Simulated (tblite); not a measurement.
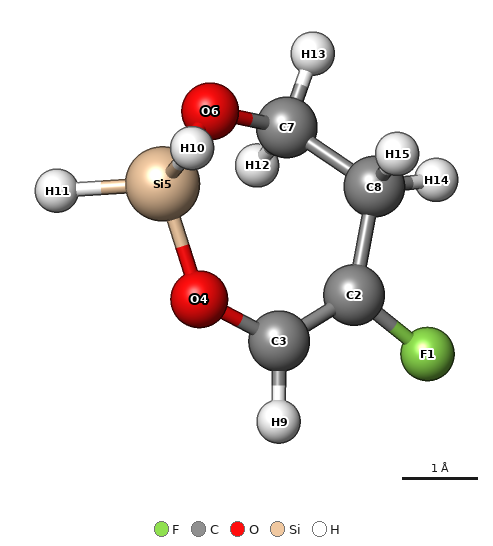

Figure 1. The starting structure (ball-and-stick view, seen at a tilt; atoms are numbered from 1 in the order of the input). Bond lengths as drawn: C–C 1.33 to 1.53 Å, C–F 1.37 Å, C–H 1.08 to 1.10 Å, C–O 1.34 to 1.40 Å, H–Si 1.45 to 1.46 Å and O–Si 1.62 to 1.64 Å.

## Saddle-point search of C₄H₇FO₂Si

- system: C₄H₇FO₂Si
- method: GFN2-xTB saddle search (eigenvector following) and harmonic vibrations, gas phase (tblite 0.8.0)

**Input**
```
{"job": {"xc": "GFN2-xTB", "basis": "xTB", "kind": "saddle"}, "charge": 0, "multiplicity": 1}
F     -2.223819     1.643206     0.551894
C     -1.040529     1.012931     0.286584
C     -0.168580     1.686335    -0.454877
O      1.045118     1.273988    -0.843445
Si     1.873535    -0.122223    -0.617408
O      0.913517    -1.387274    -0.298184
C     -0.451989    -1.447530     0.004638
C     -0.939059    -0.335112     0.934650
H     -0.420398     2.675971    -0.818000
H      2.780839     0.068512     0.510913
H      2.481137    -0.349208    -1.916641
H     -1.033851    -1.423671    -0.924649
H     -0.610866    -2.416861     0.493039
H     -1.936157    -0.601881     1.293656
H     -0.268896    -0.277183     1.797829
```

The first line tells a small driver script what to run in tblite; the rest is the geometry in Å.

Launched with:
```bash
OMP_NUM_THREADS=1 python <driver script> task.json out
```

**What the program printed**
```
step      E/eV     max force
  0    -729.65887   0.0549
  1    -729.66276   0.0835
  2    -729.66297   0.0210
  3    -729.66300   0.0033
lowest wavenumbers (cm-1): -52.9 52.8 186.7 252.6 277.4 321.1
```

**Trajectory as extended XYZ (Å, eV, eV/Å), 4 frames, from step=0 to step=3**
```
15
Properties=species:S:1:pos:R:3:forces:R:3 step=0 energy=-729.65887
F    -2.2238    1.6432    0.5519    0.0340  -0.0130  -0.0170
C    -1.0405    1.0129    0.2866   -0.0420  -0.0030  -0.0170
C    -0.1686    1.6863   -0.4549    0.0160   0.0070   0.0000
O     1.0451    1.2740   -0.8434   -0.0050  -0.0070   0.0000
Si    1.8735   -0.1222   -0.6174   -0.0100  -0.0010  -0.0030
O     0.9135   -1.3873   -0.2982   -0.0150   0.0260   0.0460
C    -0.4520   -1.4475    0.0046   -0.0140  -0.0200   0.0110
C    -0.9391   -0.3351    0.9346    0.0060   0.0050   0.0140
H    -0.4204    2.6760   -0.8180   -0.0180  -0.0080   0.0040
H     2.7808    0.0685    0.5109   -0.0190  -0.0140  -0.0070
H     2.4811   -0.3492   -1.9166    0.0020   0.0200   0.0040
H    -1.0339   -1.4237   -0.9246    0.0290  -0.0130  -0.0230
H    -0.6109   -2.4169    0.4930   -0.0250   0.0220  -0.0230
H    -1.9362   -0.6019    1.2937    0.0300   0.0290   0.0140
H    -0.2689   -0.2772    1.7978    0.0320  -0.0300  -0.0030
15
Properties=species:S:1:pos:R:3:forces:R:3 step=1 energy=-729.66276
F    -2.2434    1.6159    0.5254    0.0140  -0.0110   0.0000
C    -1.0456    1.0081    0.2826   -0.0060  -0.0040   0.0140
C    -0.1790    1.6814   -0.4652    0.0010   0.0040  -0.0030
O     1.0427    1.2729   -0.8327   -0.0060   0.0030   0.0010
Si    1.8641   -0.1265   -0.5978    0.0030  -0.0060  -0.0020
O     0.8982   -1.3966   -0.3131    0.0010   0.0080  -0.0030
C    -0.4686   -1.4406   -0.0104   -0.0070   0.0010   0.0150
C    -0.9102   -0.3296    0.9453   -0.0090  -0.0080   0.0490
H    -0.4430    2.6587   -0.8525    0.0040  -0.0120   0.0050
H     2.7432    0.0491    0.5552   -0.0060  -0.0020  -0.0080
H     2.5033   -0.3324   -1.8850   -0.0040   0.0010   0.0100
H    -1.0481   -1.3846   -0.9402    0.0100   0.0000   0.0130
H    -0.6497   -2.4163    0.4555    0.0000   0.0140  -0.0060
H    -1.8839   -0.5876    1.3712    0.0670   0.0160  -0.0260
H    -0.1798   -0.2721    1.7618   -0.0600  -0.0030  -0.0580
15
Properties=species:S:1:pos:R:3:forces:R:3 step=2 energy=-729.66297
F    -2.2425    1.6129    0.5234    0.0020  -0.0010  -0.0010
C    -1.0434    1.0083    0.2812   -0.0020   0.0000   0.0010
C    -0.1774    1.6835   -0.4653    0.0000   0.0000   0.0000
O     1.0458    1.2777   -0.8307    0.0000  -0.0010   0.0010
Si    1.8623   -0.1252   -0.5977   -0.0030  -0.0120   0.0020
O     0.8907   -1.3959   -0.3359    0.0090   0.0190   0.0010
C    -0.4707   -1.4424   -0.0103    0.0030   0.0070   0.0000
C    -0.9066   -0.3289    0.9439   -0.0030  -0.0020  -0.0040
H    -0.4426    2.6601   -0.8524    0.0010   0.0000   0.0000
H     2.7322    0.0452    0.5632   -0.0050  -0.0020  -0.0060
H     2.5116   -0.3289   -1.8795   -0.0030   0.0000   0.0060
H    -1.0625   -1.3950   -0.9323   -0.0030   0.0020  -0.0030
H    -0.6420   -2.4153    0.4637   -0.0010  -0.0090   0.0040
H    -1.8777   -0.5856    1.3709    0.0010   0.0000   0.0020
H    -0.1773   -0.2705    1.7578    0.0030  -0.0010  -0.0030
15
Properties=species:S:1:pos:R:3:forces:R:3 step=3 energy=-729.66300
F    -2.2444    1.6123    0.5208    0.0030  -0.0010  -0.0010
C    -1.0446    1.0081    0.2808   -0.0020   0.0000   0.0010
C    -0.1774    1.6835   -0.4641    0.0020   0.0000  -0.0010
O     1.0465    1.2779   -0.8276   -0.0030   0.0010   0.0010
Si    1.8628   -0.1255   -0.5980    0.0000   0.0010   0.0010
O     0.8928   -1.3949   -0.3285    0.0010  -0.0010   0.0000
C    -0.4700   -1.4420   -0.0097   -0.0010   0.0000   0.0010
C    -0.9081   -0.3289    0.9439   -0.0020   0.0010   0.0020
H    -0.4419    2.6602   -0.8514    0.0010   0.0000   0.0000
H     2.7375    0.0439    0.5588    0.0010   0.0000   0.0010
H     2.5065   -0.3297   -1.8823    0.0010   0.0000  -0.0020
H    -1.0582   -1.3933   -0.9339   -0.0010   0.0000  -0.0010
H    -0.6434   -2.4155    0.4628    0.0000  -0.0010   0.0000
H    -1.8792   -0.5860    1.3708    0.0010   0.0010   0.0000
H    -0.1788   -0.2702    1.7577    0.0000   0.0000  -0.0020
```

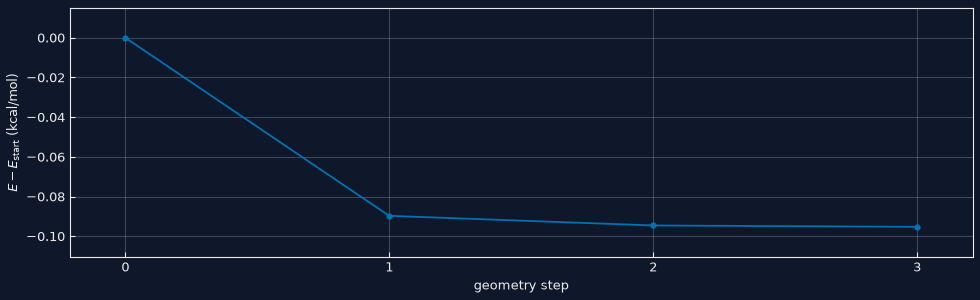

Figure 2. Progress of the saddle-point search, step by step (steps are counted from 0).

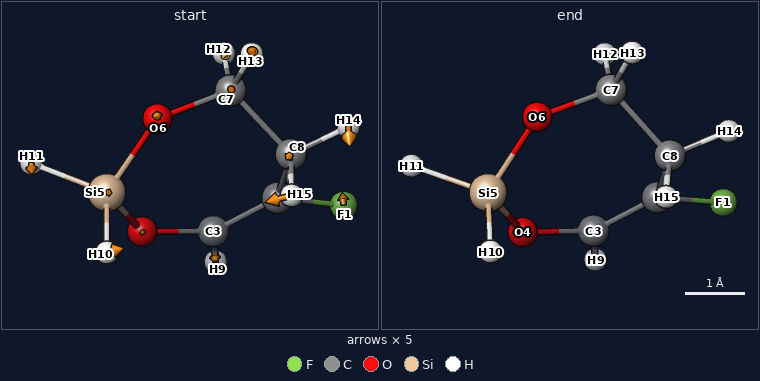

Figure 3. Before (left) and after (right) the saddle-point search, at one scale (ball-and-stick view, seen at a tilt). The orange arrows give the displacements, magnified 5 times. After 3 geometry steps the energy has fallen by 0.10 kcal/mol. Largest force component: 0.046 eV/Å at the start, 0.003 eV/Å at the end. The largest move after the best rigid fit is that of H15, 0.099 Å. Largest moves by element: H 0.099 Å, F 0.048 Å, O 0.038 Å, C 0.033 Å, Si 0.022 Å. (Atoms are counted from 1 in the order of the input.)

**Results in brief**

- outcome: converged
- total energy: −729.6630 eV
- point group: C1
- hardware: 1 CPU thread, shared host
- wall time: 2 s
- peak memory: 0.19 GiB

Hardware: one thread of Intel Xeon Platinum 8488C. The machine was shared with other jobs.
